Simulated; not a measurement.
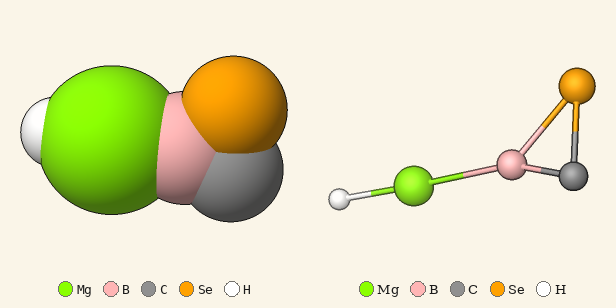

The same structure drawn twice, from different directions.

**What is the molecular formula?**

CHBMgSe, 5 atoms: 1 carbon, 1 hydrogen, 1 boron, 1 magnesium and 1 selenium.

**Which point group does it belong to?**

Cs.

**How many sets of symmetry-equivalent atoms are there?**

5: 1 Mg, 1 B, 1 C, 1 Se, 1 H.

**Count the bonded pairs by element.**

1 B–Mg, 1 C–B, 1 Mg–H, 1 C–Se, 1 B–Se. Sticks follow a distance rule.

The parts below concern this one geometry. Atoms keep their numbers from picture to picture. The computed structure is the end point of a PBE0-D4/def2-TZVP optimisation. No frequency run is at hand to confirm it as a minimum.

Geometry

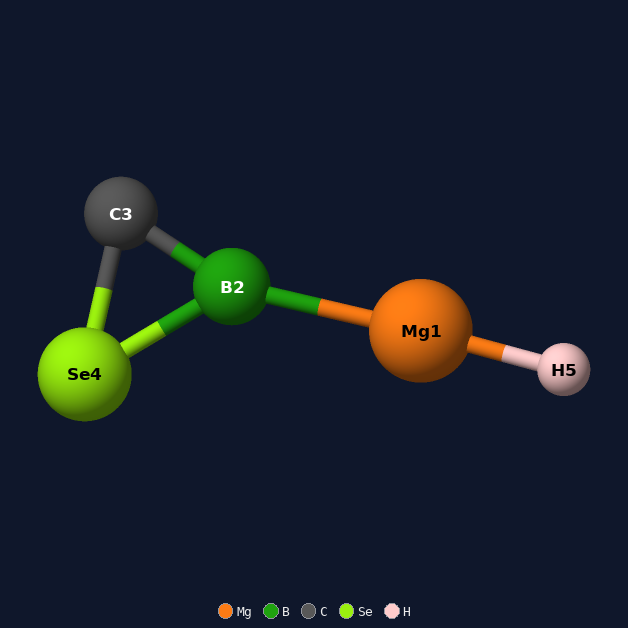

Numbered structure. No frequency run is at hand to confirm it as a minimum.

List the bonds and their lengths.

```tsv
bond	length (Å)
Mg1–B2	2.231
Mg1–H5	1.701
B2–C3	1.532
B2–Se4	1.939
C3–Se4	1.880
```

Electronic properties

No frequency run is at hand to confirm it as a minimum. Method: RKS PBE0-D4/def2-TZVPP.

**Give the HOMO energy (Kohn–Sham orbital) at this level.**

−6.29 eV.

**Give the HOMO–LUMO gap at this level.**

2.98 eV.

Dipole moment

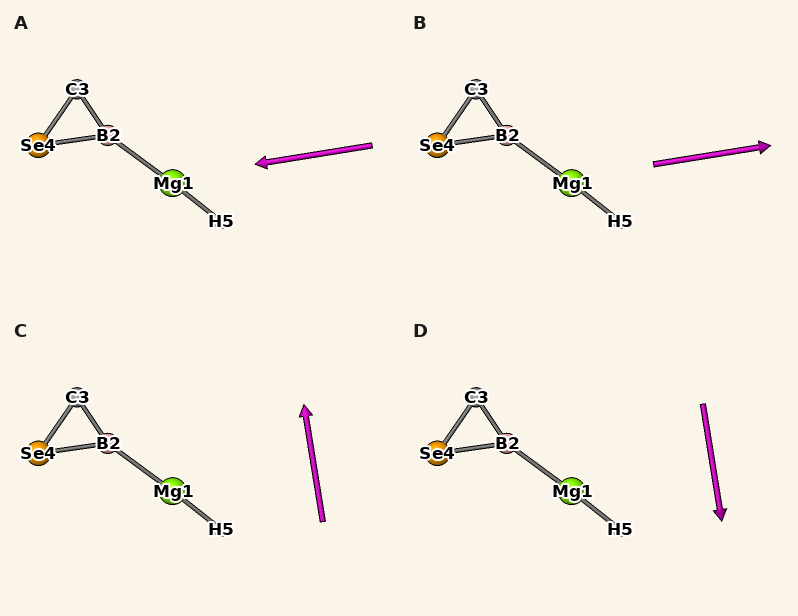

The same molecule four times, each with an arrow. No frequency run is at hand to confirm it as a minimum. Properties computed with RKS PBE0-D4/def2-TZVP.

**Which arrow points along the dipole moment, from the negative to the positive end?**

D. The dipole moment is 2.18 D; it points from the side of C3 to the side of H5 (the outermost atoms at the two ends).

Charges

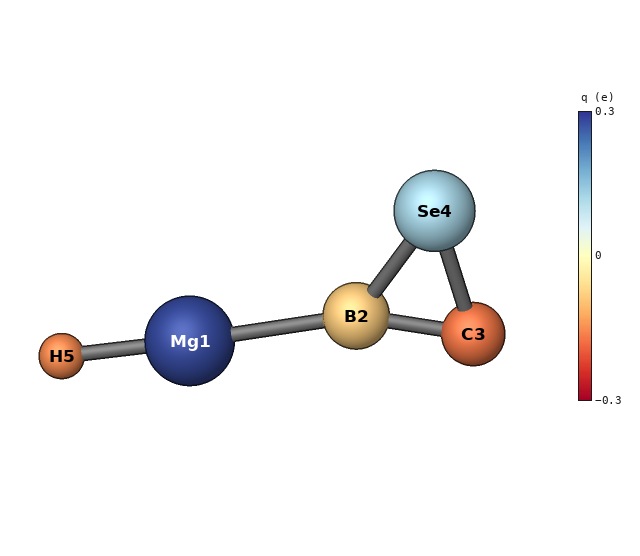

Atoms are coloured by their Mulliken charges. No frequency run is at hand to confirm it as a minimum. Level of theory: RKS PBE0-D4/def2-TZVP.

**Which atom carries the highest charge (most positive or least negative)?**

Mg1 (0.28 e).

**And the lowest?**

C3 (−0.17 e).

Give the Mulliken charges atom by atom.

| atom | value (e) |
| --- | --- |
| Mg1 | 0.28 |
| B2 | −0.08 |
| C3 | −0.17 |
| Se4 | 0.12 |
| H5 | −0.15 |

Mulliken values depend strongly on the basis set and can even reverse the polarity of a bond.

Wall times with 5 atoms in the input: PBE0-D4/def2-TZVPP, 2.8 s; PBE0-D4/def2-TZVP, 26 s. They ran on 2 threads of Arm Neoverse V2. Launch command: `dft run in.yaml --threads 2 --pin off --events-out ev --progress --plain --max-ram 4352MiB`. This isn't a like-for-like benchmark. The hosts were shared with other jobs. The program was a development build.
